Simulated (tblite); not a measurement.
# SiPNH5F (SMILES N[SiH](F)P) at IPEA1-xTB

What is the vertical singlet–triplet gap of SiPNH5F at IPEA1-xTB? 

The calculation is run with tblite 0.8.0.

31 further runs of the same task are left out: 31 set aside as unsound or not needed.

## Step 1: Starting point

SiPNH5F has 9 atoms, charge 0, and is taken as a singlet. SMILES: `N[SiH](F)P`. Geometry: relaxed at GFN2-xTB. This is one conformer, not always the lowest.

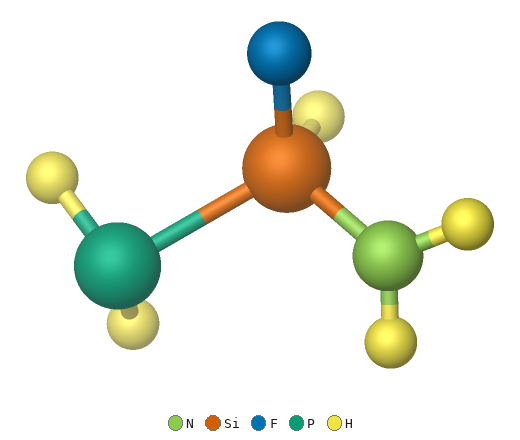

The structure, seen from a chosen angle (nitrogen green, silicon orange, fluorine blue, phosphorus teal, hydrogen yellow).

## Step 2: Energy and forces at IPEA1-xTB

Input file job.py:

```python
import json
import numpy as np
from ase import Atoms
from ase.units import Bohr
from tblite.ase import TBLite
from ase.units import Debye

system = Atoms(["N", "Si", "F", "P", "H", "H", "H", "H", "H"], positions=Bohr * np.array([
    [-0.460734, 2.291123, -1.888517],
    [1.010115, -0.108338, -0.299597],
    [2.374176, -1.748110, -2.473236],
    [-2.084973, -2.391807, 1.442485],
    [0.520695, 3.383026, -3.095636],
    [-1.906072, 3.247513, -1.114938],
    [3.160170, 0.551668, 1.307690],
    [-0.480538, -4.197649, 2.445967],
    [-2.132839, -1.027425, 3.675782],
]))
start = system.get_positions()

system.calc = TBLite(method="IPEA1-xTB", accuracy=0.1, spin_polarization=1.0, verbosity=0)
print(f"E: {system.get_potential_energy():.6f} eV")
print(f"Dipole: {np.linalg.norm(system.get_dipole_moment()) / Debye:.4f} D")
for a, q in zip(system, system.get_charges()):
    print(f"{a.symbol}{a.index + 1} {q:+.4f}")
print("Forces (eV/angstrom):")
for a, F in zip(system, system.get_forces()):
    print(f"{a.symbol:<2} {F[0]:11.6f} {F[1]:11.6f} {F[2]:11.6f}")
json.dump(dict(energy=system.get_potential_energy(), forces=system.get_forces().tolist(), dipole=system.get_dipole_moment().tolist(), charges=system.get_charges().tolist(),
               symbols=system.get_chemical_symbols(), start=start.tolist(), final=system.positions.tolist()), open("results.json", "w"))
```

Started as:

```bash
$ python job.py
```

Log:

```text
E: -452.088823 eV
Dipole: 3.4933 D
N1 -0.3324
Si2 +0.2762
F3 -0.1951
P4 -0.1114
H5 +0.1747
H6 +0.1773
H7 -0.0443
H8 +0.0277
H9 +0.0274
Forces (eV/angstrom):
N     0.838007   -0.887030    0.930427
Si    0.223451   -0.714759   -0.166169
F    -0.275821    0.309748    0.450971
P     1.154792    0.354308    0.566295
H    -0.077924    0.540724   -0.584504
H    -0.537380    0.563234   -0.133377
H    -0.739393   -0.098353   -0.424507
H    -0.354606    0.120981   -0.248160
H    -0.231127   -0.188854   -0.390976
```

Run time: 1.5 s. Hardware: 1 thread of Intel Xeon at 2.50GHz (Skylake/Cascade Lake), shared host.

## Step 3: The triplet at the same level

Input file xtb_job.py:

```python
import json
import numpy as np
from tblite.interface import Calculator

symbols = ["N", "Si", "F", "P", "H", "H", "H", "H", "H"]
numbers = np.array([7, 14, 9, 15, 1, 1, 1, 1, 1])
positions = np.array([  # bohr
    [-0.460734, 2.291123, -1.888517],
    [1.010115, -0.108338, -0.299597],
    [2.374176, -1.748110, -2.473236],
    [-2.084973, -2.391807, 1.442485],
    [0.520695, 3.383026, -3.095636],
    [-1.906072, 3.247513, -1.114938],
    [3.160170, 0.551668, 1.307690],
    [-0.480538, -4.197649, 2.445967],
    [-2.132839, -1.027425, 3.675782],
])

xtb = Calculator("IPEA1-xTB", numbers, positions, charge=0, uhf=2)
xtb.set("accuracy", 0.1)
xtb.add("spin-polarization", 1.0)
result = xtb.singlepoint()

print(f"E(total): {result.get('energy') * 627.5095:.8f} kcal/mol")
eps = np.atleast_2d(result.get("orbital-energies")) * 27.211386
occ = np.atleast_2d(result.get("orbital-occupations"))
filled = occ.sum(axis=0) if eps.shape[0] == 1 else occ[0]
homo = np.nonzero(filled > 0.5)[0].max()
print("  MO   occupation   energy/eV")
for i in range(max(0, homo - 4), min(eps.shape[1], homo + 5)):
    print(f"{i + 1:4d} {filled[i]:10.4f} {eps[0, i]:12.4f}")
mu = result.get("dipole") * 2.541746
print(f"Dipole moment: {np.linalg.norm(mu):.4f} D, components " + " ".join(f"{c:.4f}" for c in mu))
q = result.get("charges")
g = result.get("gradient")
print("atom     charge      dE/dx        dE/dy        dE/dz   (Eh/bohr)")
for i, s in enumerate(symbols):
    print(f"{s:<2}{i + 1:<3} {q[i]:9.4f} {g[i, 0]:12.7f} {g[i, 1]:12.7f} {g[i, 2]:12.7f}")
print(f"gradient norm {np.linalg.norm(g):.6f} Eh/bohr")
out = {k: np.asarray(result.get(k)).tolist() for k in ("energy", "gradient", "charges", "dipole", "orbital-energies", "orbital-occupations")}
out.update(symbols=symbols, positions=(positions * 0.529177210903).tolist())
json.dump(out, open("results.json", "w"))
```

Started as:

```bash
$ python xtb_job.py
```

Log:

```text
------------------------------------------------------------
  cycle        total energy    energy error   density error
------------------------------------------------------------
      1     -15.87568880220  -1.6013948E+01   3.9201306E-01
      2     -15.71400243264   1.6168637E-01   3.2962011E-01
      3     -16.04240370813  -3.2840128E-01   2.3246622E-01
      4     -16.36357768990  -3.2117398E-01   1.3773219E-01
      5     -16.30551530715   5.8062383E-02   9.9203604E-02
      6     -16.40014712405  -9.4631817E-02   8.1894816E-02
      7     -16.39466886614   5.4782579E-03   7.3710803E-02
      8     -16.41293299286  -1.8264127E-02   4.6210095E-02
      9     -16.41407806807  -1.1450752E-03   4.0420970E-02
     10     -16.41975136047  -5.6732924E-03   1.4650511E-02
     11     -16.42029746033  -5.4609985E-04   1.2139921E-02
     12     -16.42070237918  -4.0491885E-04   2.2300770E-03
     13     -16.42073989634  -3.7517161E-05   8.6437412E-04
     14     -16.42073646195   3.4343857E-06   9.6614549E-04
     15     -16.42074496401  -8.5020560E-06   2.1013844E-04
     16     -16.42074450827   4.5573641E-07   2.9938995E-04
     17     -16.42074503247  -5.2419317E-07   2.3795973E-05
     18     -16.42074502224   1.0228295E-08   4.0627624E-05
     19     -16.42074503314  -1.0900639E-08   3.8020843E-06
     20     -16.42074503310   3.5527137E-11   3.9113224E-06
     21     -16.42074503316  -5.5820237E-11   4.1769389E-07
------------------------------------------------------------

 total:                                   0.052 sec
E(total): -10304.17350538 kcal/mol
  MO   occupation   energy/eV
  10     1.0000     -13.5469
  11     1.0000     -12.7886
  12     1.0000     -11.7452
  13     1.0000     -11.3339
  14     0.9533      -5.5961
  15     0.0467      -5.4401
  16     0.0000      -5.2053
  17     0.0000      -3.9338
  18     0.0000      -3.1961
Dipole moment: 2.7792 D, components 0.1636 0.4101 2.7439
atom     charge      dE/dx        dE/dy        dE/dz   (Eh/bohr)
N 1     -0.3426   -0.0191937    0.0170560   -0.0132220
Si2      0.2961    0.0128942   -0.0046558    0.0067466
F 3     -0.1945    0.0025177   -0.0032895   -0.0067798
P 4      0.0144   -0.0294281   -0.0288094    0.0290660
H 5      0.1420    0.0019725   -0.0122244    0.0158509
H 6      0.1208    0.0085936   -0.0117404    0.0036245
H 7     -0.0183    0.0170501    0.0123892    0.0066757
H 8      0.0043   -0.0010251    0.0205441   -0.0217935
H 9     -0.0222    0.0066187    0.0107302   -0.0201685
gradient norm 0.079079 Eh/bohr
```

It took 0.48 s on 1 thread of Intel Xeon at 2.50GHz (Skylake/Cascade Lake), shared host.

## Step 4: What came out

At IPEA1-xTB:

```
                                        quantity         value
                           singlet: total energy  -16.61396 Eh
                          singlet: dipole moment        3.49 D
               singlet: largest force on an atom    1.535 eV/Å
                           triplet: total energy  -16.42075 Eh
                          triplet: dipole moment        2.78 D
  triplet: HOMO energy (as the program lists it)      -5.60 eV
  triplet: LUMO energy (as the program lists it)      -5.44 eV
               triplet: largest force on an atom    2.592 eV/Å
vertical energy of the triplet above the singlet      5.258 eV
```

What this shows: At this shape the triplet lies 5.26 eV (507 kJ/mol) above the singlet. The largest force (singlet) is 1.53 eV/Å: the shape isn't a stationary point for this species at this level. Mulliken charges (triplet) run from -0.34 on N1 to +0.30 on Si2.
